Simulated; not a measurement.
# Cd/MgO/TaN: the effect of an inserted layer, part 3 of 8

Aim: how does a layer inserted at one face change the conductance of Cd/MgO/TaN? The lower electrode is Cd hcp(0001), the upper one TaN rock salt(111); the barrier is MgO rock salt(111) (O and O faces). In the first transport cell, after relaxation, the nearest pair of electrode and barrier is Cd–O at 2.04 Å, along the normal, at the lower face and N–O at 3.13 Å, at a slant, too long for a bond, at the upper one. A gap without bonds adds to the barrier. Added layers are forced onto the same net, whatever their own spacing. All share a net of side 3.03 Å, which strains the lower electrode by +0.0 %, the upper one by -3.0 % and the barrier by +0.8 %, against typed lattice constants near PBE's. The first steps treat the bulk electrodes alone.

PBE DFT, plane waves, PAW files (the session's first sound run).

So far: The starting structure; The strained electrode, 2 atoms, electrode Cd hcp(0001); The strained electrode, 6 atoms, electrode TaN rock salt(111).

## Step 4: Relaxing the interfaces, 15 atoms

System of this step: Cd/MgO/TaN. The cell holds 15 atoms: 4 Cd, 4 O, 3 Mg, 2 N and 2 Ta. Its edges and angles: a = 3.030 Å, b = 3.030 Å, c = 39.028 Å, α = 90.0°, β = 90.0°, γ = 120.0°. Vacuum lies along c.

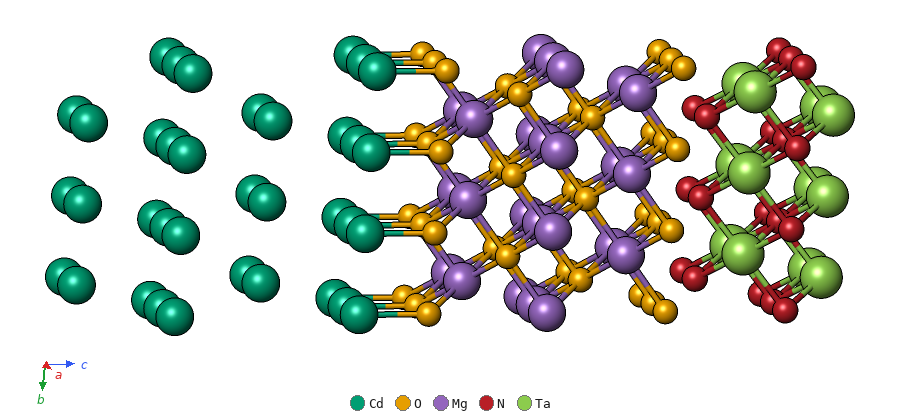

The cell of this step (cadmium teal, oxygen orange, magnesium purple, nitrogen red, tantalum green). Bonds to atoms that aren't drawn are left out. 2×3×1 cells are drawn. Some periodic images of atoms are drawn too.

The starting distances are typed guesses, too rough for a quantity that is exponential in distance. A short slab in vacuum serves: only the barrier and the layers next to it are taken over, and later cells can add or drop layers in the barrier's middle. The dipole correction removes the field that unlike faces would set up across the vacuum.

Contents of input.yaml:

```yaml
crystal:
  lattice:
    - [3.03, 0.0, 0.0]
    - [-1.515, 2.6240569735, 0.0]
    - [0.0, 0.0, 39.0283303521]
  atoms:
    - { symbol: Cd, position: [0.33333333, 0.66666667, 0.2049793042] }
    - { symbol: Cd, position: [0.0, 0.0, 0.2780031813] }
    - { symbol: Cd, position: [0.33333333, 0.66666667, 0.3510270585] }
    - { symbol: Cd, position: [0.0, 0.0, 0.4240509356] }
    - { symbol: O, position: [0.0, 0.0, 0.4791391236] }
    - { symbol: Mg, position: [0.33333333, 0.66666667, 0.5103929131] }
    - { symbol: O, position: [0.66666667, 0.33333333, 0.5416467027] }
    - { symbol: Mg, position: [0.0, 0.0, 0.5729004922] }
    - { symbol: O, position: [0.33333333, 0.66666667, 0.6041542818] }
    - { symbol: Mg, position: [0.66666667, 0.33333333, 0.6354080713] }
    - { symbol: O, position: [0.0, 0.0, 0.6666618609] }
    - { symbol: "N", position: [0.33333333, 0.66666667, 0.6948465152] }
    - { symbol: Ta, position: [0.66666667, 0.33333333, 0.7282379087] }
    - { symbol: "N", position: [0.0, 0.0, 0.7616293023] }
    - { symbol: Ta, position: [0.33333333, 0.66666667, 0.7950206958] }
kpoints:
  mp_grid: { grid: [8, 8, 1] }
scf:
  occupations: { method: fermi_dirac, width: 0.1 }
  max_iter: 150
hamiltonian:
  xc: pbe
efield:
  axis: 3
  dipole_correction: true
relax:
  f_tol: 0.04
  max_steps: 60
output:
  forces: true
```

Launch:

```bash
$ dft run input.yaml --threads 4 --pin off --max-ram 10240MiB --backend cpu --events-out ev --progress --plain --runs-dir out
```

Numbers of over 12 decimals in the logs are rounded to 6 here.

What it wrote:

```text
[...]
Crystal: 15 atoms, lattice volume = 310.310 Å³
Basis set: ecut = 420 eV, 6011 PW (Γ), exchange–correlation on 48×48×540 points (8 copies of the dense FFT grid, shifted against one another)
Bands: 102, of which v1, the nominal top of the filled ones, is band 85 counted from 1 (84 counted from 0)
Symmetry: 6 space group operations
[...]
k-points: 10 of 64 (time reversal used)
[...]
SCF iter   1: F=—  HF=-61694.758961 eV  |F-HF|=—  |Δ(HF+E_count)|=         —  Δρ=9.33e-3  dr2=9.68e0  ethr=1.77e-3  p=-0.073 e·Å  D=-4.25e-2 V/Å  ΔV_dip=1.66 eV  dr2_dipole=8.43e0  V_vac-E_F(+/−)=5.30/3.64 eV  ⟨swp⟩=7.5  Hψ=4123  notcnv=0  defer=19
efield: sawtooth ramp at fractional position 0.9500 (placed from the atoms, in the widest stretch of the axis that holds none; the zero of the levels goes with the place), width 0.1000; the density the first Hamiltonian is built on has a dipole p = -0.073 e·Å; the dipole correction subtracts the counter field D = -4.25e-2 V/Å, which shifts the + side's vacuum level by +1.66 eV against the − side's; the planar-averaged density in the ramp window peaks in size at 3.9e-5 e/Å³
[...]
SCF iter   2: F=—  HF=-61694.647300 eV  |F-HF|=—  |Δ(HF+E_count)|=   1.12e-1  Δρ=1.44e-2  dr2=4.26e0  ethr=1.77e-3  p=-0.049 e·Å  D=-2.87e-2 V/Å  ΔV_dip=1.12 eV  dr2_dipole=5.11e-1  V_vac-E_F(+/−)=4.98/3.86 eV  ⟨swp⟩=1.9  Hψ=1229  notcnv=0  defer=37
[...]
SCF iter  10: F=-61694.581319 eV  HF=-61694.581347 eV  |F-HF|=2.81e-5  |Δ(HF+E_count)|=   5.11e-7  Δρ=6.57e-5  dr2=2.98e-5  ethr=2.35e-8  p=-0.051 e·Å  D=-3.00e-2 V/Å  ΔV_dip=1.17 eV  dr2_dipole=2.82e-6  V_vac-E_F(+/−)=4.99/3.82 eV  ⟨swp⟩=4.5  Hψ=3249  notcnv=0
SCF 1 converged in 10 iterations: F = -61694.581319 eV  dr2 = 2.98e-5
[...]
relax step   1: F+E_penalty+E_count = -61694.58131933 eV  Δ(F+E_penalty+E_count) = +0.000e0 eV  max|allowed force component| = 6.518e0 eV/Å  Δτ_max = 0.0000 Å  (10 SCF iters, dr2 threshold 4.00e-5 eV, accepted)
[...]
SCF iter   1: F=—  HF=-61696.677822 eV  |F-HF|=—  |Δ(HF+E_count)|=         —  Δρ=2.68e-2  dr2=3.05e1  ethr=3.10e-3  p=-0.051 e·Å  D=-3.00e-2 V/Å  ΔV_dip=1.17 eV  dr2_dipole=8.43e0  V_vac-E_F(+/−)=5.32/4.15 eV  ⟨swp⟩=3.9  Hψ=2130  notcnv=0  defer=37
efield: sawtooth ramp at fractional position 0.9500 (handed on by an earlier solve), width 0.1000; the density the first Hamiltonian is built on has a dipole p = -0.051 e·Å; the dipole correction subtracts the counter field D = -3.00e-2 V/Å, which shifts the + side's vacuum level by +1.17 eV against the − side's; the planar-averaged density in the ramp window peaks in size at 9.4e-6 e/Å³
[...]
SCF iter   2: F=—  HF=-61697.001905 eV  |F-HF|=—  |Δ(HF+E_count)|=   3.24e-1  Δρ=5.08e-2  dr2=8.59e1  ethr=3.10e-3  p=-0.056 e·Å  D=-3.24e-2 V/Å  ΔV_dip=1.26 eV  dr2_dipole=1.87e1  V_vac-E_F(+/−)=4.47/3.21 eV  ⟨swp⟩=2.5  Hψ=1527  notcnv=0  defer=42  recentre
[...]
SCF iter  11: F=-61696.219306 eV  HF=-61696.219308 eV  |F-HF|=2.85e-6  |Δ(HF+E_count)|=   4.15e-6  Δρ=2.01e-5  dr2=3.46e-6  ethr=5.88e-8  p=-0.055 e·Å  D=-3.22e-2 V/Å  ΔV_dip=1.26 eV  dr2_dipole=1.48e-8  V_vac-E_F(+/−)=5.06/3.80 eV  ⟨swp⟩=3.2  Hψ=3201  notcnv=0
SCF 2 converged in 11 iterations: F = -61696.219306 eV  dr2 = 3.46e-6
relax step   2: F+E_penalty+E_count = -61696.21930557 eV  Δ(F+E_penalty+E_count) = -1.638e0 eV  max|allowed force component| = 4.253e0 eV/Å  Δτ_max = 0.1948 Å  (11 SCF iters, dr2 threshold 1.00e-4 eV, accepted)
SCF iter   1: F=—  HF=-61697.556383 eV  |F-HF|=—  |Δ(HF+E_count)|=         —  Δρ=2.36e-2  dr2=1.30e1  ethr=3.10e-3  p=-0.055 e·Å  D=-3.22e-2 V/Å  ΔV_dip=1.26 eV  dr2_dipole=2.64e0  V_vac-E_F(+/−)=5.31/4.06 eV  ⟨swp⟩=4.9  Hψ=2342  notcnv=0  defer=31
[...]
SCF iter   9: F=-61697.195626 eV  HF=-61697.195703 eV  |F-HF|=7.78e-5  |Δ(HF+E_count)|=   2.66e-5  Δρ=9.04e-5  dr2=8.25e-5  ethr=5.88e-8  p=-0.057 e·Å  D=-3.33e-2 V/Å  ΔV_dip=1.30 eV  dr2_dipole=1.42e-8  V_vac-E_F(+/−)=5.10/3.80 eV  ⟨swp⟩=3.2  Hψ=3762  notcnv=0
SCF 3 converged in 9 iterations: F = -61697.195626 eV  dr2 = 8.25e-5
relax step   3: F+E_penalty+E_count = -61697.19562558 eV  Δ(F+E_penalty+E_count) = -9.763e-1 eV  max|allowed force component| = 1.094e0 eV/Å  Δτ_max = 0.1949 Å  (9 SCF iters, dr2 threshold 1.00e-4 eV, accepted)
[...]
relax step   4: F+E_penalty+E_count = -61697.55961094 eV  Δ(F+E_penalty+E_count) = -3.640e-1 eV  max|allowed force component| = 6.988e-1 eV/Å  Δτ_max = 0.1948 Å  (9 SCF iters, dr2 threshold 7.92e-5 eV, accepted)
[...]
relax step   5: F+E_penalty+E_count = -61697.71331370 eV  Δ(F+E_penalty+E_count) = -1.537e-1 eV  max|allowed force component| = 4.692e-1 eV/Å  Δτ_max = 0.1942 Å  (9 SCF iters, dr2 threshold 3.23e-5 eV, accepted)
[...]
relax step   6: F+E_penalty+E_count = -61697.76692393 eV  Δ(F+E_penalty+E_count) = -5.361e-2 eV  max|allowed force component| = 2.470e-1 eV/Å  Δτ_max = 0.1496 Å  (8 SCF iters, dr2 threshold 8.98e-5 eV, accepted)
[...]
relax step   7: F+E_penalty+E_count = -61697.76804119 eV  Δ(F+E_penalty+E_count) = -1.117e-3 eV  max|allowed force component| = 7.468e-1 eV/Å  Δτ_max = 0.1957 Å  (10 SCF iters, dr2 threshold 1.69e-5 eV, accepted)
[...]
relax step   8: F+E_penalty+E_count = -61697.77319394 eV  Δ(F+E_penalty+E_count) = -5.153e-3 eV  max|allowed force component| = 6.002e-1 eV/Å  Δτ_max = 0.0484 Å  (8 SCF iters, dr2 threshold 1.00e-4 eV, accepted)
[...]
relax step   9: F+E_penalty+E_count = -61697.78657173 eV  Δ(F+E_penalty+E_count) = -1.338e-2 eV  max|allowed force component| = 3.877e-2 eV/Å  Δτ_max = 0.0531 Å  (7 SCF iters, dr2 threshold 1.00e-4 eV, accepted)
[...]
SCF iter   7: F=-61697.786593 eV  HF=-61697.786593 eV  |F-HF|=3.03e-9  |Δ(HF+E_count)|=   2.85e-8  Δρ=1.66e-6  dr2=7.69e-9  ethr=5.88e-11  p=-0.061 e·Å  D=-3.57e-2 V/Å  ΔV_dip=1.39 eV  dr2_dipole=3.37e-10  V_vac-E_F(+/−)=5.02/3.63 eV  ⟨swp⟩=4.4  Hψ=2913  notcnv=0
[...]
SCF 10 converged in 7 iterations: F = -61697.786593 eV  dr2 = 7.69e-9
relax step  10: F+E_penalty+E_count = -61697.78659337 eV  Δ(F+E_penalty+E_count) = -2.164e-5 eV  max|allowed force component| = 3.786e-2 eV/Å  Δτ_max = 0.0000 Å  (7 SCF iters, accepted)
SCF converged after 7 iterations
Free energy (F): -61697.786593 eV
[...]
Internal energy: -61697.533857 eV  (E = F + TS)
E sigma→0 (E₀):  -61697.660225 eV
Entropy (-TS):   -0.252736 eV (-16.849 meV/atom)
Fermi energy:    6.741123 eV
Dipole field:    D = -0.035674 V/Å  (p = -0.061176 e·Å, saw-weighted, corrected)
Work function:   Φ+ = 5.0194 eV   Φ− = 3.6277 eV
Levels:          The Fermi level and band energies are counted from a zero that moves with the ramp; work functions are not
Vacuum region:   at the solve's end the planar-averaged density reaches 5.26e-5 e/Å³ inside the ramp window [0.9244, 0.0756] (bound 1e-5 e/Å³); by the running means of the window's planes the mean density over a ramp is at most 5.17e-5 e/Å³, which is held to the bound (the quickstart, § The vacuum guard, A window that rings)
[...]
--- Forces (eV/Å), atoms counted from 1 ---
  atom   1  Cd     0.00000000     0.00000000     0.00295206
  atom   2  Cd    -0.00000000     0.00000000    -0.00227268
  atom   3  Cd     0.00000000     0.00000000    -0.01380778
  atom   4  Cd     0.00000000     0.00000000     0.00848229
  atom   5  O     -0.00000000     0.00000000     0.03020161
  atom   6  Mg     0.00000000     0.00000000     0.01310787
  atom   7  O      0.00000000     0.00000000    -0.03786069
  atom   8  Mg     0.00000000     0.00000000     0.03054578
  atom   9  O      0.00000000     0.00000000     0.00568031
  atom  10  Mg     0.00000000     0.00000000    -0.03153580
  atom  11  O      0.00000000     0.00000000    -0.01682817
  atom  12  N      0.00000000     0.00000000     0.01205543
  atom  13  Ta    -0.00000000     0.00000000    -0.00125433
  atom  14  N     -0.00000000     0.00000000    -0.01377971
  atom  15  Ta     0.00000000    -0.00000000     0.01435780
  max |Σ_I F_I| component: 4.40e-5 eV/Å
--- Relaxed structure (10 steps of the walk, 10 accepted, 0 SCFs on fresh bases) ---
  F+E_penalty+E_count = -61697.78659337 eV   max|allowed force component| = 3.786e-2 eV/Å
  atoms:
    - { symbol: Cd, position: [0.333333, 0.666667, 0.206059] }
    - { symbol: Cd, position: [-3.70074341197061e-17, 3.1826393109268567e-17, 0.282370] }
    - { symbol: Cd, position: [0.333333, 0.666667, 0.352101] }
    - { symbol: Cd, position: [-3.7007434119706075e-17, 3.182639310926856e-17, 0.419708] }
    - { symbol: O, position: [-3.7007434119705933e-17, 3.1826393109268487e-17, 0.472071] }
    - { symbol: Mg, position: [0.333333, 0.666667, 0.498639] }
    - { symbol: O, position: [0.666667, 0.333333, 0.531579] }
    - { symbol: Mg, position: [-3.7007434119705915e-17, 3.1826393109268826e-17, 0.562592] }
    - { symbol: O, position: [0.333333, 0.666667, 0.593043] }
    - { symbol: Mg, position: [0.666667, 0.333333, 0.627476] }
    - { symbol: O, position: [-3.700743411970622e-17, 3.182639310926857e-17, 0.651818] }
    - { symbol: N, position: [0.333333, 0.666667, 0.718290] }
    - { symbol: Ta, position: [0.666667, 0.333333, 0.742283] }
    - { symbol: N, position: [-3.700743411970572e-17, 3.1826393109268973e-17, 0.778177] }
    - { symbol: Ta, position: [0.333333, 0.666667, 0.811891] }
```

Run time: 78 s. Hardware: 4 threads of Arm Neoverse V1, shared host; peak memory 0.96 GiB; 5.1 min of CPU time.

Step by step:

```csv
step,energy less that of the first step (eV),largest force component (eV/Å)
1,0.0000,6.5182
2,-1.6380,4.2534
3,-2.6143,1.0941
4,-2.9783,0.6988
5,-3.1320,0.4692
6,-3.1856,0.2470
7,-3.1867,0.7468
8,-3.1919,0.6002
9,-3.2053,0.0388
10,-3.2053,0.0379
```

Forces are held to the 6 operations that the run works with; a distortion that breaks them can't arise in this run.

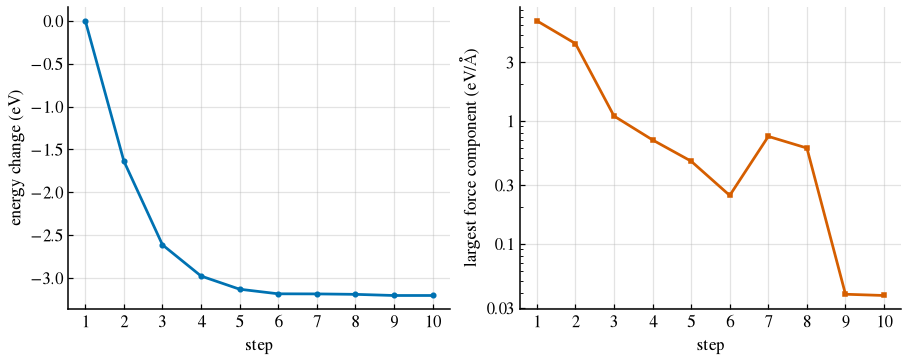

Energy and largest force along the relaxation.

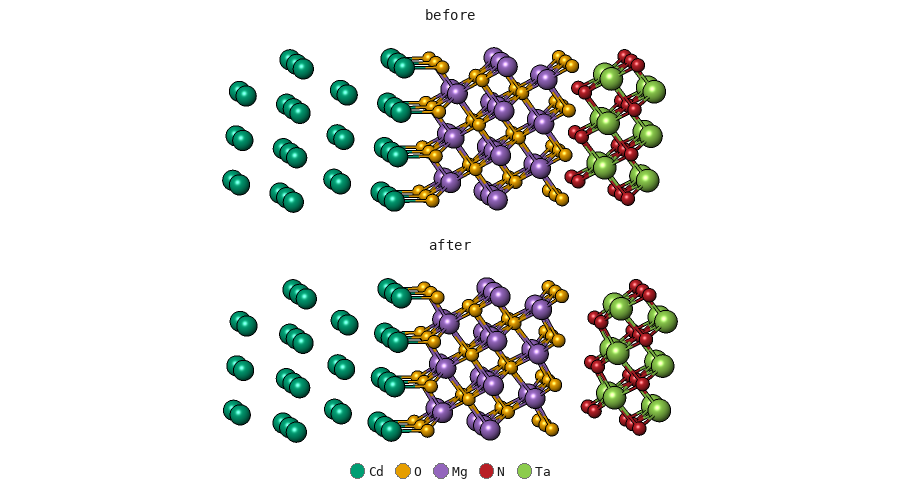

Before and after, at one scale. Bonds to atoms that aren't drawn are left out.

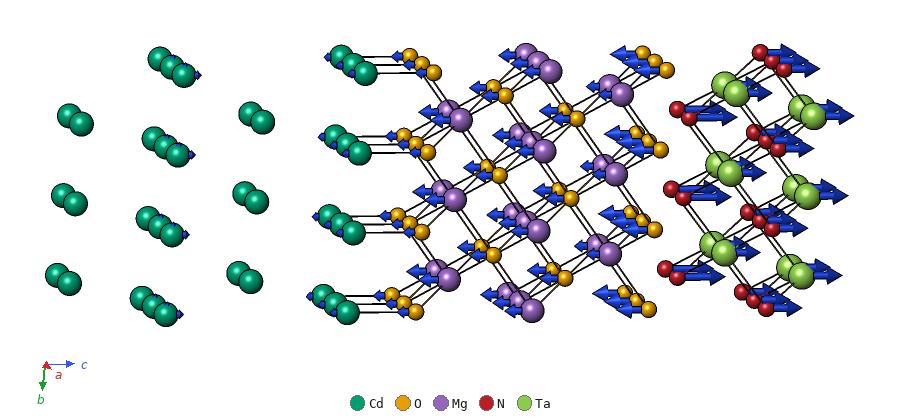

Displacements in the relaxation, exaggerated; the longest in the cell stands for 0.91 Å. Bonds to atoms that aren't drawn are left out. 2×3×1 cells are drawn. Some periodic images of atoms are drawn too.

The atoms that moved most (Å):

```csv
atom,dx,dy,dz,length
N12,0.000,0.000,0.915,0.915
Ta15,0.000,0.000,0.658,0.658
N14,0.000,0.000,0.646,0.646
O11,0.000,0.000,-0.579,0.579
Ta13,0.000,0.000,0.548,0.548
Mg6,0.000,0.000,-0.459,0.459
O9,0.000,0.000,-0.434,0.434
Mg8,0.000,0.000,-0.402,0.402
```

Final coordinates:

```cif
data_structure
_symmetry_space_group_name_H-M 'P 1'
_symmetry_Int_Tables_number 1
_cell_length_a 3.0300
_cell_length_b 3.0300
_cell_length_c 39.0283
_cell_angle_alpha 90.000
_cell_angle_beta 90.000
_cell_angle_gamma 120.000
_cell_volume 310.31
loop_
_atom_site_label
_atom_site_type_symbol
_atom_site_fract_x
_atom_site_fract_y
_atom_site_fract_z
_atom_site_occupancy
Cd1 Cd 0.33333 0.66667 0.20606 1
Cd2 Cd 0.00000 0.00000 0.28237 1
Cd3 Cd 0.33333 0.66667 0.35210 1
Cd4 Cd 0.00000 0.00000 0.41971 1
O5 O 0.00000 0.00000 0.47207 1
Mg6 Mg 0.33333 0.66667 0.49864 1
O7 O 0.66667 0.33333 0.53158 1
Mg8 Mg 0.00000 0.00000 0.56259 1
O9 O 0.33333 0.66667 0.59304 1
Mg10 Mg 0.66667 0.33333 0.62748 1
O11 O 0.00000 0.00000 0.65182 1
N12 N 0.33333 0.66667 0.71829 1
Ta13 Ta 0.66667 0.33333 0.74228 1
N14 N 0.00000 0.00000 0.77818 1
Ta15 Ta 0.33333 0.66667 0.81189 1
```

This step gave:

| Property | Result |
| --- | --- |
| free energy | -61697.7866 eV |
| Fermi energy | 6.741 eV |

The largest force component on a free atom ends at 0.038 eV/Å. At one or more of this run's solves the program warned of density in the dipole ramp over its bound, where dipole, forces and levels can be off.

[end of part 3 of 8]

[Logs are printed without paths, hosts, clocks, repeated set-up lines and the standing remarks that a program may print on its own settings, such as how far it seeks lower states.]

[Hosts, paths, dates, database ids (printed as entryN), source tags and the programs' standing remarks are cut or masked in the printed files.]
